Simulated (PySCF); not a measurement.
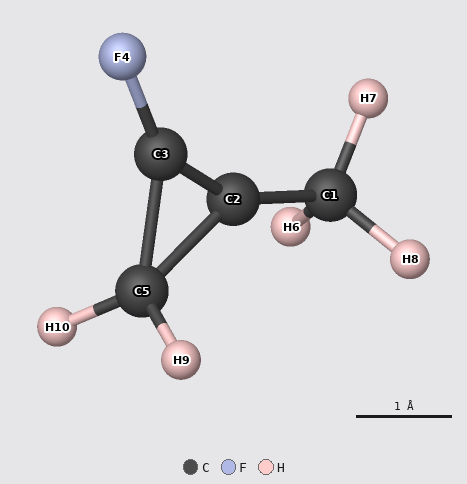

Figure 1. The structure as given in the input (ball-and-stick view, seen at a tilt; atoms are numbered from 1 in the order of the input).

# C4H5F: one change and its effect

System: C4H5F.
Method of run 1: TDDFT PBE0/def2-SVP, vertical, gas phase, core orbitals frozen in the response (PySCF 2.14.0).

The geometry comes from this level: PBE0-D3(BJ)/def2-SVP. Text and figures count atoms from 1; the logs count them from 0 in places.

## Input file, run 1
```
{"job": {"kind": "uv", "xc": "PBE0", "basis": "def2-SVP"}, "charge": 0, "multiplicity": 1}
C      1.419247    -0.394104     0.330183
C      0.109185     0.139887    -0.067416
C     -0.712278     0.987981    -0.588526
F     -0.907438     2.125456    -1.207356
C     -1.402859    -0.180124    -0.035464
H      1.602907    -1.371027    -0.145536
H      2.231855     0.289804     0.047052
H      1.461091    -0.553360     1.419915
H     -1.949946    -0.107744     0.921016
H     -1.803612    -0.963344    -0.702766
```

The first line tells a small driver script what to run in PySCF; the rest is the geometry in Å.

Launched with:
```bash
OMP_NUM_THREADS=1 python <driver script> task.json out
```

Hardware: 1 CPU thread, shared host.

## Output (run 1)
```
coarse grid: 8536 points
cycle   1  E = -254.6327300704  dE =  7.296e-01  |g| = 4.223e-01  |ddm| = 3.364e+00
cycle   2  E = -254.6180355563  dE =  1.469e-02  |g| = 5.094e-01  |ddm| = 8.872e-01
cycle   3  E = -254.6665798126  dE = -4.854e-02  |g| = 8.692e-02  |ddm| = 5.108e-01
cycle   4  E = -254.6681665685  dE = -1.587e-03  |g| = 3.673e-02  |ddm| = 1.221e-01
cycle   5  E = -254.6684506856  dE = -2.841e-04  |g| = 9.867e-03  |ddm| = 4.226e-02
cycle   6  E = -254.6684708706  dE = -2.019e-05  |g| = 2.612e-03  |ddm| = 1.321e-02
cycle   7  E = -254.6684724239  dE = -1.553e-06  |g| = 5.427e-04  |ddm| = 2.956e-03
final grid: 83296 points
cycle   8  E = -254.7044589708  dE = -1.643e-05  |g| = 6.065e-03  |ddm| = 1.912e-02
cycle   9  E = -254.7044541657  dE =  4.805e-06  |g| = 7.889e-03  |ddm| = 1.292e-02
cycle  10  E = -254.7044677354  dE = -1.357e-05  |g| = 1.327e-03  |ddm| = 8.378e-03
cycle  11  E = -254.7044681015  dE = -3.661e-07  |g| = 1.943e-04  |ddm| = 1.525e-03
cycle  12  E = -254.7044681087  dE = -7.224e-09  |g| = 8.391e-05  |ddm| = 2.585e-04
cycle  13  E = -254.7044681103  dE = -1.623e-09  |g| = 9.527e-06  |ddm| = 8.379e-05
cycle  14  E = -254.7044681103  dE = -1.990e-11  |g| = 3.720e-06  |ddm| = 1.463e-05
converged SCF energy = -254.7044681103

Static polarisability (au): isotropic 41.360, principal 31.266 41.414 51.401

Singlet excitations
state   eV       nm        f      main configurations
  1   7.0797    175.1   0.16841   H->L 0.93
  2   7.4466    166.5   0.00443   H->L+1 0.92
  3   7.8408    158.1   0.00196   H-1->L 0.92
  4   8.1926    151.3   0.00109   H-2->L 0.90
  5   8.4575    146.6   0.00253   H->L+2 0.77, H->L+3 0.10
  6   8.5606    144.8   0.00016   H->L+4 0.42, H->L+3 0.35, H->L+2 0.17
  7   8.7089    142.4   0.08361   H->L+3 0.48, H->L+4 0.48
  8   9.4577    131.1   0.09704   H-1->L+1 0.92
  9   9.5576    129.7   0.04364   H->L+5 0.97
 10   9.7931    126.6   0.11601   H->L+6 0.94

Triplet excitations (Tamm-Dancoff, eV): 4.5612 7.0724 7.3510 7.7154
```

The input of run 2 differs as follows (lines with − go, lines with + come):
```diff
-"basis": "def2-SVP"
+"basis": "6-31G*"
```

How does run 2 compare with run 1?

The total energy of run 2 is 113.5 kcal/mol lower, which measures the change of settings and not a stability. The HOMO goes from −6.78 to −6.58 eV. The LUMO goes from 1.02 to 1.30 eV. The dipole moment goes from 1.58 to 1.47 D. The lowest excitation goes from 7.08 to 7.18 eV. The strongest computed line goes from 7.08 to 7.18 eV (the strongest in each run, whichever transition that is). The number of SCF iterations is the same. The basis functions go from 95 to 80.

## Output (run 2)
```
coarse grid: 8536 points
cycle   1  E = -254.8762521760  dE =  7.674e-01  |g| = 4.366e-01  |ddm| = 3.010e+00
cycle   2  E = -254.8635600614  dE =  1.269e-02  |g| = 5.159e-01  |ddm| = 7.852e-01
cycle   3  E = -254.9130412731  dE = -4.948e-02  |g| = 8.941e-02  |ddm| = 4.562e-01
cycle   4  E = -254.9147999472  dE = -1.759e-03  |g| = 3.208e-02  |ddm| = 1.132e-01
cycle   5  E = -254.9150092606  dE = -2.093e-04  |g| = 1.073e-02  |ddm| = 3.320e-02
cycle   6  E = -254.9150337576  dE = -2.450e-05  |g| = 2.217e-03  |ddm| = 1.279e-02
cycle   7  E = -254.9150348357  dE = -1.078e-06  |g| = 5.763e-04  |ddm| = 2.418e-03
final grid: 83296 points
cycle   8  E = -254.8854070769  dE = -1.476e-05  |g| = 6.894e-03  |ddm| = 1.573e-02
cycle   9  E = -254.8854001472  dE =  6.930e-06  |g| = 9.315e-03  |ddm| = 1.483e-02
cycle  10  E = -254.8854181246  dE = -1.798e-05  |g| = 1.383e-03  |ddm| = 9.044e-03
cycle  11  E = -254.8854185252  dE = -4.006e-07  |g| = 2.326e-04  |ddm| = 1.396e-03
cycle  12  E = -254.8854185364  dE = -1.115e-08  |g| = 9.171e-05  |ddm| = 2.672e-04
cycle  13  E = -254.8854185383  dE = -1.899e-09  |g| = 1.105e-05  |ddm| = 8.456e-05
cycle  14  E = -254.8854185383  dE = -2.825e-11  |g| = 4.423e-06  |ddm| = 1.528e-05
converged SCF energy = -254.8854185383

Static polarisability (au): isotropic 40.069, principal 29.535 40.894 49.778

Singlet excitations
state   eV       nm        f      main configurations
  1   7.1819    172.6   0.17211   H->L 0.94
  2   7.8542    157.9   0.00406   H-1->L 0.91
  3   8.2472    150.3   0.00117   H-2->L 0.91
  4   8.2720    149.9   0.00000   H->L+1 0.80, H->L+3 0.10
  5   8.6972    142.6   0.00066   H->L+2 0.67, H->L+3 0.23
  6   9.0369    137.2   0.02152   H->L+3 0.62, H->L+2 0.26, H->L+1 0.09
  7   9.4307    131.5   0.07368   H->L+4 0.98
  8  10.2679    120.7   0.12221   H-1->L+1 0.46, H->L+5 0.45
  9  10.3986    119.2   0.00814   H->L+5 0.51, H-1->L+1 0.40
 10  10.6382    116.5   0.01160   H-2->L+1 0.64, H-2->L+3 0.20

Triplet excitations (Tamm-Dancoff, eV): 4.6027 7.3185 7.6360 7.8168
```

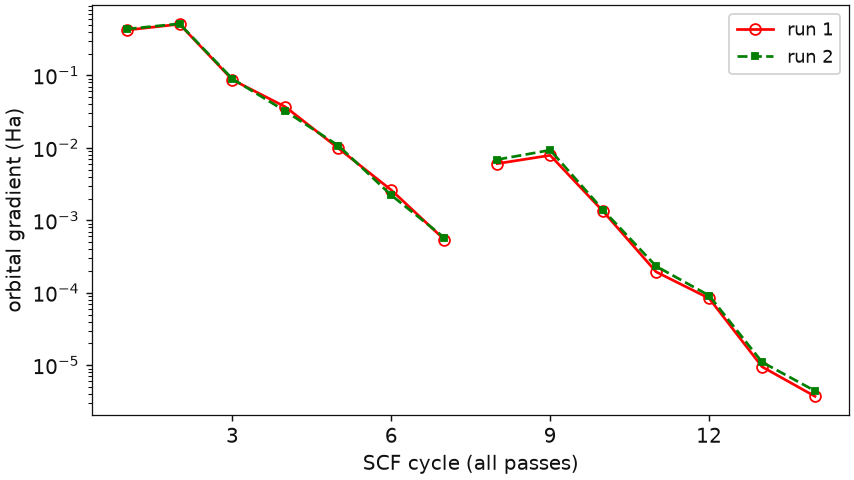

Figure 2. Convergence of the two runs: orbital gradient against the SCF cycle. A break in a curve parts two SCF passes (coarse and final grid). Run 1 takes 14 cycles in all, and run 2 takes 14.

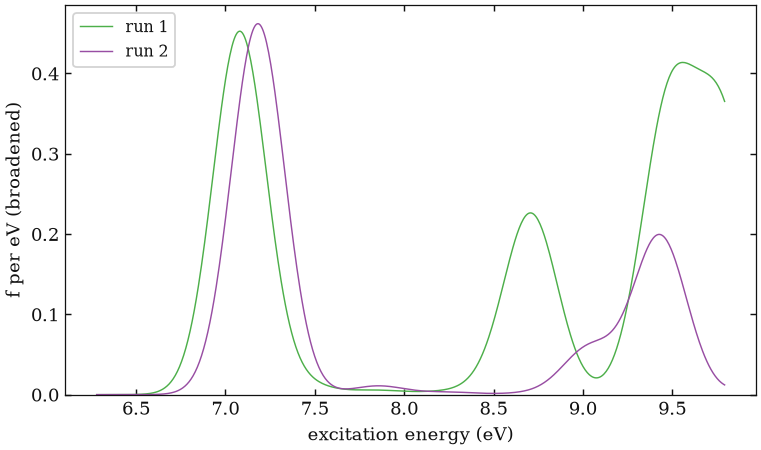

Figure 3. Absorption of the two runs from their computed states, each broadened by a Gaussian of 0.35 eV full width; the range ends where the shorter list of states ends.

## The two runs side by side

```csv
quantity,run 1,run 2
outcome,converged,converged
total energy (hartree),−254.704468,−254.885419
HOMO (eV),−6.78,−6.58
LUMO (eV),1.02,1.30
dipole moment (D),1.58,1.47
lowest excitation (eV),7.08,7.18
SCF iterations,14,14
strongest computed line (eV),7.08,7.18
basis functions,95,80
wall time (shared host),12 s,10 s
```

Hardware used for the timed runs behind this: one thread of Arm Neoverse N1. The machines were shared with other jobs.
